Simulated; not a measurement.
# Band gap in an electric field: 1T-ZnBr₂ four layers, AA

Runs of 1T-ZnBr₂ four layers, AA, by PBE; each point is a run of its own.

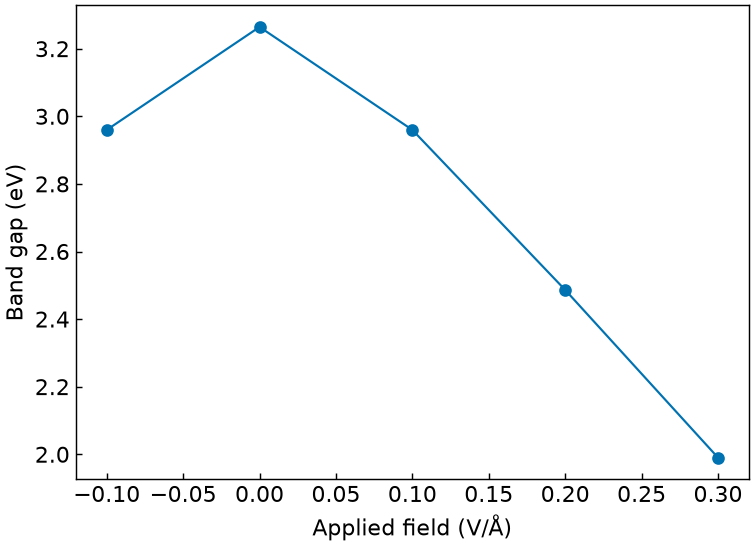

Without a field the gap is 3.26 eV; at 0.3 V/Å it is 1.99 eV.

```
Applied field (V/Å)  Band gap (eV)
               −0.1           2.96
                  0           3.26
                0.1           2.96
                0.2           2.49
                0.3           1.99
```

Unless a measurement is named, the values are calculated.

Wall times in the study that this comes from, which may hold more runs than are used here (PBE-D3(BJ), ZnBr2, 12 atoms, k-mesh 18×18×1, cutoff 420 eV), all on 4 threads of Intel Xeon Platinum 8375C at 2.90GHz (Ice Lake), shared host:

| run | runs | wall time |
| --- | --- | --- |
| SCF, bands and DOS | 1 | 47 s |
| SCF and bands | 4 | 46 to 54 s each |
